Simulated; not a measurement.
# AlH5O3Si: what the fields show

Input file:

```
basis:
  gaussian: {orbitals: def2-TZVPD}
crystal:
  periodic: [false, false, false]
  atoms:
    - symbol: Al
      position_ang: [1.678716, 0.143958, -0.027706]
    - symbol: O
      position_ang: [1.744379, 0.721098, -1.618687]
    - symbol: O
      position_ang: [2.888029, 0.585335, 1.069849]
    - symbol: O
      position_ang: [0.430311, -0.867294, 0.493681]
    - symbol: Si
      position_ang: [-0.537769, -1.825084, 1.416269]
    - symbol: H
      position_ang: [1.101919, 0.518760, -2.299737]
    - symbol: H
      position_ang: [3.623808, 1.154415, 0.839757]
    - symbol: H
      position_ang: [-1.141740, -1.043033, 2.538395]
    - symbol: H
      position_ang: [-1.643575, -2.379221, 0.576959]
    - symbol: H
      position_ang: [0.237225, -2.966850, 1.991928]
hamiltonian: {xc: {name: PBE0}}
output: {forces: true, orbitals: {seedname: orbitals}}
```

Run with:

```sh
dft run input.yaml --threads 2 --pin off --max-ram 5220MiB --events-out events.jsonl --progress --plain --runs-dir runs
```

Geometry: PBE0-D4/def2-SVP.

Theory: isolated molecule in a Gaussian basis; Kohn-Sham density functional theory, functional PBE0.

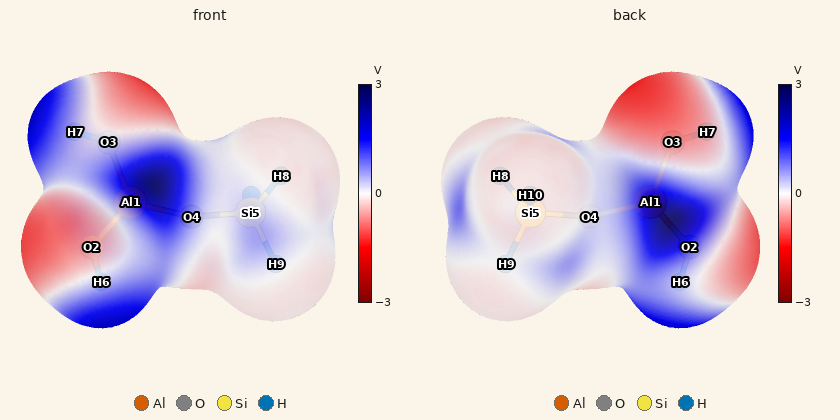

Figure 1. The electrostatic potential painted on the density surface at 0.001 e/bohr³, seen from the front and from behind; red is negative and blue positive.

Describe the electrostatic potential map.

The most negative region (about −1.2 V, or −28 kcal/mol for a unit charge) lies over O3, the most positive (about +2.6 V, or +60 kcal/mol for a unit charge) over Al1. O3 is a likely acceptor of a hydrogen bond.

How polar is the molecule by this calculation?

Its dipole moment is 1.20 D.

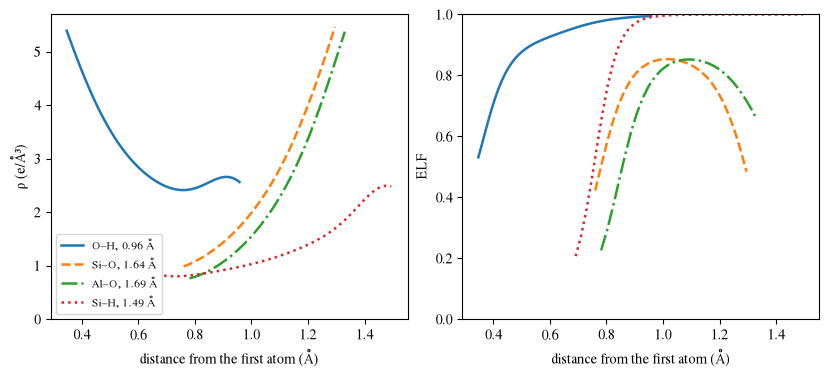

Figure 2. Electron density and electron localisation function along straight lines between neighbouring atoms. The curves leave out the atomic cores.

What can be read from the curves?

O–H (0.96 Å): ρ is about 3.7 e/Å³ halfway; the ELF climbs to about 1 towards the hydrogen, as it does in any bond to H (a covalent bond by its length).
Si–O (1.64 Å): ρ at the midpoint is about 1.1 e/Å³; the ELF peaks at about 0.85 between the atoms (a shared but strongly polarised pair).
Al–O (1.69 Å): the density is about 0.89 e/Å³ at the midpoint; the ELF peaks at about 0.85 in the valence shell of O, 0.6 Å from its nucleus, and is about 0.45 at the midpoint.
Si–H (1.49 Å): ρ is about 0.8 e/Å³ halfway; the ELF climbs to about 1 towards the hydrogen.

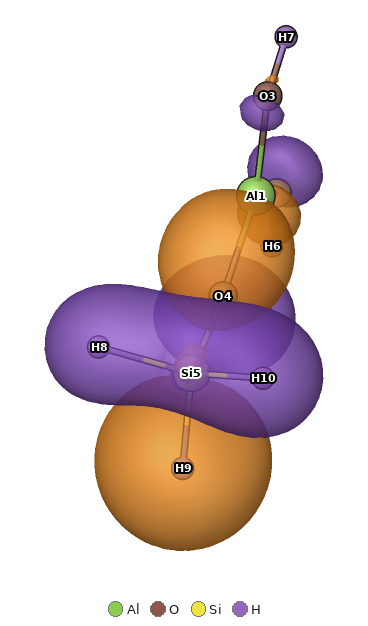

Figure 3. One frontier orbital at ±0.08 Å⁻³ᐟ² (orange and purple are the two phases), seen at an oblique angle.

Which orbital is it: HOMO or LUMO?

The HOMO, at −8.75 eV. By Hirshfeld shares it lies mainly on O4 (about 35 %), Si5 (about 25 %), H9 (about 20 %) and H10 (about 10 %).

The run behind this (10 atoms in its input) took 9.9 s (wall time) on 2 threads of Arm Neoverse V1. The host was shared, and the program was a development build.
